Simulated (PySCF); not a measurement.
**Run report: PH3O, geometry relaxation**

PH3O, computed with HF/aug-pc-1, RHF (PySCF 2.14.0).

The geometry comes from this level: GFN2-xTB symmetrised. Figures and captions count atoms from 1; the log counts them from 0 in places.

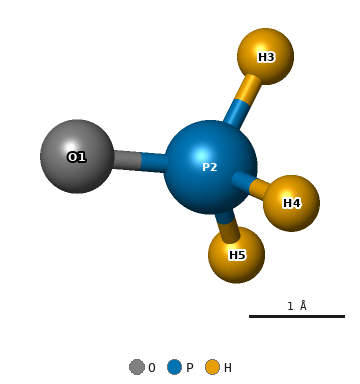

*The starting structure (ball-and-stick view, seen at a tilt; atoms are numbered from 1 in the order of the input).*

Bond lengths as drawn: H–P 1.39 Å and O–P 1.45 Å.

**Input (run.py)**
```python
import numpy
from pyscf import gto, symm
from pyscf.hessian import thermo
from pyscf.geomopt.geometric_solver import kernel as optimise

system = gto.M(
    atom='''
O       -0.932529      -0.220983       0.359652
P        0.390921       0.092637      -0.150768
H        1.257119       0.669878       0.766229
H        1.113265      -0.991467      -0.627554
H        0.419093       0.982616      -1.214503
''',
    spin=0,
    max_memory=1860,
    verbose=3,
    basis='aug-pc-1',
)

myscf = system.RHF()
myscf = myscf.density_fit()
converged, mol_eq = optimise(myscf, maxsteps=50, coordsys='dlc')
print('converged:', converged)
print(mol_eq.tostring())

myscf.reset(mol_eq)
system = mol_eq
myscf.kernel()
e_final = myscf.e_tot
print('Final energy', e_final)
hess = myscf.Hessian().kernel()
modes = thermo.harmonic_analysis(system, hess)
print('frequencies (1/cm)', numpy.round(modes['freq_wavenumber'], 1))
symm.geom.TOLERANCE = 1e-3  # for the symmetry number
th = thermo.thermo(myscf, modes['freq_au'], 1200, 101325)
thermo.dump_thermo(system, th)
```

Machine: 1 thread of AMD EPYC (Zen 4), 24 GiB of memory available, shared host.

Launch command:
```bash
OMP_NUM_THREADS=1 python run.py
```

**What the program printed**
```
#|     Arguments passed to driver run_optimizer():      |#
coordsys                  dlc
customengine              <pyscf.geomopt.geometric_solver.PySCFEngine object>
maxiter                   50
----------------------------------------------------------
Custom engine selected.
Bonds will be generated from interatomic distances less than 1.20 times sum of covalent radii
9 internal coordinates being used (instead of 15 Cartesians)
Internal coordinate system (atoms numbered from 1):
Distance 1-2
Distance 2-3
Distance 2-4
Distance 2-5
Angle 1-2-3
Angle 1-2-4
Angle 1-2-5
Angle 3-2-4
Angle 3-2-5
Angle 4-2-5
<class 'geometric.internal.Distance'> : 4
<class 'geometric.internal.Angle'> : 6
> ===== Optimization Info: ====
> Job type: Energy minimization
> Maximum number of optimization cycles: 50
> Initial / maximum trust radius (Angstrom): 0.100 / 0.300
> Convergence Criteria:
> Will converge when all 5 criteria are reached:
>  |Delta-E| < 1.00e-06
>  RMS-Grad  < 3.00e-04
>  Max-Grad  < 4.50e-04
>  RMS-Disp  < 1.20e-03
>  Max-Disp  < 1.80e-03
> === End Optimization Info ===

Geometry optimization cycle 1
Cartesian coordinates (Angstrom)
 Atom        New coordinates             dX        dY        dZ
   O  -0.932529  -0.220983   0.359652    0.000000  0.000000  0.000000
   P   0.390921   0.092637  -0.150768    0.000000  0.000000  0.000000
   H   1.257119   0.669878   0.766229    0.000000  0.000000  0.000000
   H   1.113265  -0.991467  -0.627554    0.000000  0.000000  0.000000
   H   0.419093   0.982616  -1.214503    0.000000  0.000000  0.000000

WARN: Mole.unit (angstrom) is changed to Bohr

WARN: Even tempered Gaussians are generated as DF auxbasis for  O P H

converged SCF energy = -417.311640154207
--------------- DFRHF_Scanner gradients ---------------
         x                y                z
0 O     0.0290809503     0.0068913622    -0.0112157410
1 P    -0.0135160862    -0.0032031987     0.0052125922
2 H    -0.0065407179    -0.0030870728    -0.0026472454
3 H    -0.0059464814     0.0037785052     0.0031124363
4 H    -0.0030776648    -0.0043795959     0.0055379579
----------------------------------------------
cycle 1: E = -417.311640154  dE = -417.312  norm(grad) = 0.037644
Step    0 : Gradient = 1.683e-02/3.192e-02 (rms/max) Energy = -417.3116401542
Hessian Eigenvalues: 1.60000e-01 1.60000e-01 1.60000e-01 ... 2.29775e-01 2.29775e-01 9.47335e-01

Geometry optimization cycle 2
Cartesian coordinates (Angstrom)
 Atom        New coordinates             dX        dY        dZ
   O  -0.963034  -0.228212   0.371417   -0.030505 -0.007229  0.011765
   P   0.376660   0.089258  -0.145268   -0.014261 -0.003379  0.005500
   H   1.272750   0.674388   0.762911    0.015631  0.004510 -0.003318
   H   1.128585  -0.990557  -0.633892    0.015320  0.000910 -0.006338
   H   0.432908   0.987804  -1.222113    0.013815  0.005188 -0.007610

WARN: Even tempered Gaussians are generated as DF auxbasis for  O P H

converged SCF energy = -417.31270106877
--------------- DFRHF_Scanner gradients ---------------
         x                y                z
0 O     0.0040296581     0.0009549121    -0.0015541232
1 P    -0.0067199517    -0.0015924143     0.0025917187
2 H     0.0011369284     0.0005423873     0.0004795838
3 H     0.0010313941    -0.0006767933    -0.0005432253
4 H     0.0005219711     0.0007719081    -0.0009739540
----------------------------------------------
cycle 2: E = -417.312701069  dE = -0.00106091  norm(grad) = 0.00891215
Step    1 : Displace = 2.094e-02/3.348e-02 (rms/max) Trust = 1.000e-01 (=) Grad = 3.986e-03/7.376e-03 (rms/max) E (change) = -417.3127010688 (-1.061e-03) Quality = 0.965
Hessian Eigenvalues: 1.60000e-01 1.60000e-01 1.60000e-01 ... 2.29775e-01 2.57746e-01 8.21345e-01

Geometry optimization cycle 3
Cartesian coordinates (Angstrom)
 Atom        New coordinates             dX        dY        dZ
   O  -0.962684  -0.228129   0.371282    0.000350  0.000083 -0.000135
   P   0.379592   0.089953  -0.146399    0.002932  0.000695 -0.001131
   H   1.271506   0.673922   0.762816   -0.001244 -0.000466 -0.000095
   H   1.127406  -0.990259  -0.633346   -0.001178  0.000298  0.000546
   H   0.432049   0.987194  -1.221297   -0.000859 -0.000610  0.000816

WARN: Even tempered Gaussians are generated as DF auxbasis for  O P H

converged SCF energy = -417.312732067752
--------------- DFRHF_Scanner gradients ---------------
         x                y                z
0 O     0.0010037361     0.0002378564    -0.0003871204
1 P    -0.0015054915    -0.0003567511     0.0005806451
2 H     0.0001817475     0.0000595436    -0.0000146887
3 H     0.0001753781    -0.0000140425    -0.0000764214
4 H     0.0001446297     0.0000733937    -0.0001024145
----------------------------------------------
cycle 3: E = -417.312732068  dE = -3.0999e-05  norm(grad) = 0.00201376
Step    2 : Displace = 1.779e-03/3.218e-03 (rms/max) Trust = 1.414e-01 (+) Grad = 9.006e-04/1.653e-03 (rms/max) E (change) = -417.3127320678 (-3.100e-05) Quality = 1.208
Hessian Eigenvalues: 1.54385e-01 1.60000e-01 1.60000e-01 ... 2.29775e-01 2.54398e-01 7.15718e-01

Geometry optimization cycle 4
Cartesian coordinates (Angstrom)
 Atom        New coordinates             dX        dY        dZ
   O  -0.962529  -0.228092   0.371222    0.000156  0.000037 -0.000060
   P   0.380588   0.090189  -0.146783    0.000996  0.000236 -0.000384
   H   1.271225   0.673973   0.763320   -0.000280  0.000051  0.000504
   H   1.127081  -0.990734  -0.633283   -0.000326 -0.000475  0.000063
   H   0.431503   0.987345  -1.221420   -0.000546  0.000151 -0.000123

WARN: Even tempered Gaussians are generated as DF auxbasis for  O P H

converged SCF energy = -417.312733748714
--------------- DFRHF_Scanner gradients ---------------
         x                y                z
0 O     0.0000278624     0.0000066031    -0.0000107404
1 P    -0.0000127216    -0.0000030160     0.0000048951
2 H    -0.0000032497     0.0000012740     0.0000081319
3 H    -0.0000040370    -0.0000078587     0.0000004714
4 H    -0.0000078541     0.0000029977    -0.0000027580
----------------------------------------------
cycle 4: E = -417.312733749  dE = -1.68096e-06  norm(grad) = 3.69464e-05
Step    3 : Displace = 6.680e-04/1.093e-03 (rms/max) Trust = 2.000e-01 (+) Grad = 1.652e-05/3.058e-05 (rms/max) E (change) = -417.3127337487 (-1.681e-06) Quality = 0.997
Hessian Eigenvalues: 1.60000e-01 1.60000e-01 1.60000e-01 ... 2.29775e-01 2.52866e-01 6.95361e-01

Geometry optimization cycle 5
Cartesian coordinates (Angstrom)
 Atom        New coordinates             dX        dY        dZ
   O  -0.962576  -0.228103   0.371240   -0.000047 -0.000011  0.000018
   P   0.380560   0.090182  -0.146772   -0.000028 -0.000007  0.000011
   H   1.271240   0.673965   0.763274    0.000015 -0.000008 -0.000046
   H   1.127100  -0.990689  -0.633284    0.000019  0.000045 -0.000001
   H   0.431545   0.987326  -1.221402    0.000041 -0.000018  0.000018

WARN: Even tempered Gaussians are generated as DF auxbasis for  O P H

converged SCF energy = -417.312733750987
--------------- DFRHF_Scanner gradients ---------------
         x                y                z
0 O     0.0000004112     0.0000000972    -0.0000001625
1 P     0.0000008386     0.0000001992    -0.0000003164
2 H    -0.0000007739    -0.0000005908    -0.0000010739
3 H    -0.0000006189     0.0000012312     0.0000004537
4 H     0.0000001430    -0.0000009368     0.0000010990
----------------------------------------------
cycle 5: E = -417.312733751  dE = -2.2726e-09  norm(grad) = 2.71286e-06
```

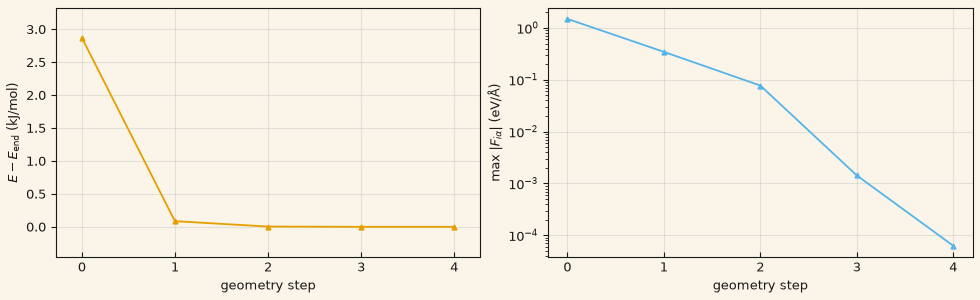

*Progress of the relaxation, step by step (steps are counted from 0).*

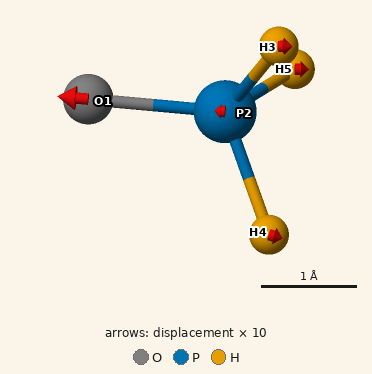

*The starting structure with the displacements as red arrows, magnified 10 times (ball-and-stick view, seen at a tilt). The two geometries are laid on each other by the best rigid fit.*

O1 moves most after the best rigid fit: 0.033 Å. By element the largest moves are O 0.033 Å, H 0.015 Å, P 0.011 Å. Among the contacts that change: O1–P2 1.453 → 1.474 Å, P2–H3 1.387 → 1.401 Å. The energy falls by 2.87 kJ/mol in 4 geometry steps. The largest force component goes from 1.5 to under 0.0001 eV/Å. (Atoms are counted from 1 in the order of the input.)

```
Step    4 : Displace = 4.633e-05/5.173e-05 (rms/max) Trust = 2.828e-01 (+) Grad = 1.213e-06/1.451e-06 (rms/max) E (change) = -417.3127337510 (-2.273e-09) Quality = 0.987
Hessian Eigenvalues: 1.60000e-01 1.60000e-01 1.60000e-01 ... 2.29775e-01 2.52866e-01 6.95361e-01
Converged! =D

converged: True
O          -0.96257568       -0.22810310        0.37124009
P           0.38055990        0.09018187       -0.14677194
H           1.27124011        0.67396498        0.76327439
H           1.12709992       -0.99068913       -0.63328417
H           0.43154474        0.98732638       -1.22140236

WARN: Even tempered Gaussians are generated as DF auxbasis for  O P H

converged SCF energy = -417.312733750991
Final energy -417.312733750991
frequencies (1/cm) [ 920.2  920.2 1233.1 1233.1 1243.5 1319.4 2605.4 2605.4 2628.3]
temperature 1200.0000 [K]
pressure 101325.00 [Pa]
Rotational constants [GHz] 105.72421 17.49654 17.49654
Symmetry number 3
Zero-point energy (ZPE) 0.03351 [Eh]   87977.687 [J/mol]
                           tot       elec      trans        rot        vib
Entropy [J/mol/K]       320.790      0.000    186.479     91.222     43.089
Cv [J/mol/K]             79.263      0.000     12.472     12.472     54.320
Cp [J/mol/K]             87.578      0.000     20.786     12.472     54.320
Internal energy [J/mol]                     14966.028  14966.028 120301.858
Internal energy [Eh]   -417.25551  -417.31273
Enthalpy [J/mol]                            24943.380  14966.028 120301.858
Enthalpy [Eh]          -417.25171
Gibbs free energy [J/mol]                  -198831.242 -94500.642  68595.027
Gibbs free energy [Eh] -417.39833
```

**Trajectory as extended XYZ (Å, eV, eV/Å), 5 frames, from step=0 to step=4**
```
5
Properties=species:S:1:pos:R:3:forces:R:3 step=0 energy=-11355.62823
O    -0.9325   -0.2210    0.3597   -1.4954  -0.3544   0.5767
P     0.3909    0.0926   -0.1508    0.6950   0.1647  -0.2680
H     1.2571    0.6699    0.7662    0.3363   0.1587   0.1361
H     1.1133   -0.9915   -0.6276    0.3058  -0.1943  -0.1600
H     0.4191    0.9826   -1.2145    0.1583   0.2252  -0.2848
5
Properties=species:S:1:pos:R:3:forces:R:3 step=1 energy=-11355.65709
O    -0.9630   -0.2282    0.3714   -0.2072  -0.0491   0.0799
P     0.3767    0.0893   -0.1453    0.3456   0.0819  -0.1333
H     1.2728    0.6744    0.7629   -0.0585  -0.0279  -0.0247
H     1.1286   -0.9906   -0.6339   -0.0530   0.0348   0.0279
H     0.4329    0.9878   -1.2221   -0.0268  -0.0397   0.0501
5
Properties=species:S:1:pos:R:3:forces:R:3 step=2 energy=-11355.65794
O    -0.9627   -0.2281    0.3713   -0.0516  -0.0122   0.0199
P     0.3796    0.0900   -0.1464    0.0774   0.0183  -0.0299
H     1.2715    0.6739    0.7628   -0.0093  -0.0031   0.0008
H     1.1274   -0.9903   -0.6333   -0.0090   0.0007   0.0039
H     0.4320    0.9872   -1.2213   -0.0074  -0.0038   0.0053
5
Properties=species:S:1:pos:R:3:forces:R:3 step=3 energy=-11355.65798
O    -0.9625   -0.2281    0.3712   -0.0014  -0.0003   0.0006
P     0.3806    0.0902   -0.1468    0.0007   0.0002  -0.0003
H     1.2712    0.6740    0.7633    0.0002  -0.0001  -0.0004
H     1.1271   -0.9907   -0.6333    0.0002   0.0004   0.0000
H     0.4315    0.9873   -1.2214    0.0004  -0.0002   0.0001
5
Properties=species:S:1:pos:R:3:forces:R:3 step=4 energy=-11355.65798
O    -0.9626   -0.2281    0.3712    0.0000   0.0000   0.0000
P     0.3806    0.0902   -0.1468    0.0000   0.0000   0.0000
H     1.2712    0.6740    0.7633    0.0000   0.0000   0.0001
H     1.1271   -0.9907   -0.6333    0.0000  -0.0001   0.0000
H     0.4315    0.9873   -1.2214    0.0000   0.0000  -0.0001
```

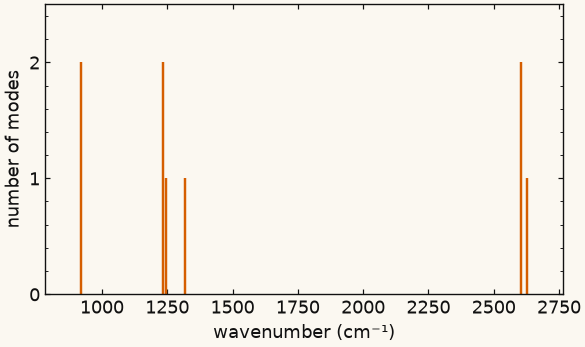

*Harmonic vibrational wavenumbers from the force constants; neighbouring modes closer than 8 cm⁻¹ are counted in one stick.*

9 modes from 920 to 2628 cm⁻¹, none imaginary.

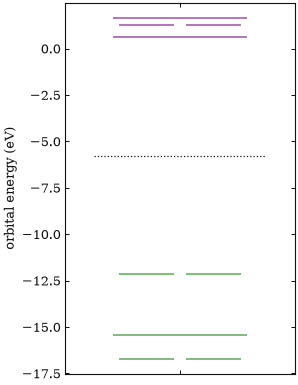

*Orbital energies near the frontier; the dotted line parts filled from empty levels, and levels within 0.02 eV of each other stand side by side.*

Highest filled −12.15 eV, lowest empty 0.63 eV, 12.78 eV apart.

**Results in brief**

- outcome: converged
- total energy: −417.312734 hartree
- basis functions: 77
- HOMO: −12.15 eV
- LUMO: 0.63 eV
- zero-point energy: 0.033509 hartree
- dipole moment: 4.25 D
- wavenumbers, lowest and highest: 920 and 2628 cm⁻¹
- wall time: 15 s
- peak memory: 0.59 GiB
